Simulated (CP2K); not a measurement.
Consider methanesulfonic acid at its PBE geometry (Å).

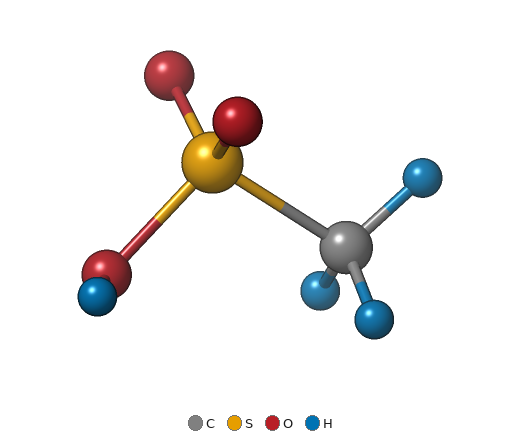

The molecule (carbon grey, sulfur orange, oxygen red, hydrogen blue).

```xyz
9

C     1.1137   -0.0396   -0.1014
S    -0.5788    0.4530    0.1608
O    -1.3737   -0.7119   -0.6481
O    -0.8200    1.6778   -0.5532
O    -0.9122    0.3025    1.5597
H     1.2788   -1.0161    0.3656
H     1.7423    0.7238    0.3718
H     1.3032   -0.0769   -1.1794
H    -1.7533   -1.3126    0.0241
```

Method: CP2K XAS_TDP, all-electron GAPW, PBEh(45%), aug-cc-pVDZ, TDA, ZORA, spin–orbit coupling.

**Question.** Predict the bright core excitations at the S L₂,₃ edge.

Leading lines: S2 169.77 eV. The leading line of an atom is its first one with 35 % of the strongest within 2.5 eV of its lowest line over the strength cut. 

The first six lines of each atom computed with a strength over 0.0003:

```csv
atom,energy (eV),states,"strength, one atom"
S2 (bonded to C and 3 O),169.77,2,0.0040
,170.73,1,0.0010
,170.75,1,0.0015
,170.84,2,0.0007
,170.86,2,0.0005
,171.00,2,0.0027
```

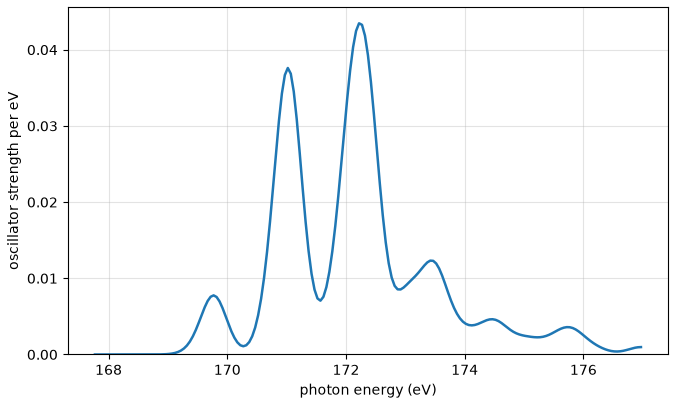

All atoms added, broadened by 0.5 eV.

Lines are vertical, at one geometry, with no vibrational structure. Without a correction of the core level, line positions, and the gaps between valence and Rydberg lines, follow the share of exact exchange. Rydberg lines, and the discretised continuum above threshold, depend on the basis and the box.

The run (CP2K, core-level spectrum, PBEh(45%), all-electron, CH4O3S, 9 atoms, basis aug-cc-pVDZ) took 43 s on 2 threads of Arm Neoverse V2, shared host.

[Banner, clock and machine lines of the logs are left out without a mark of their own.]

[Logs are printed without paths, hosts, clocks, repeated set-up lines and the standing remarks that a program may print on its own settings, such as how far it seeks lower states.]

[Hosts, paths, dates, database ids (printed as entryN), source tags and the programs' standing remarks are cut or masked in the printed files.]
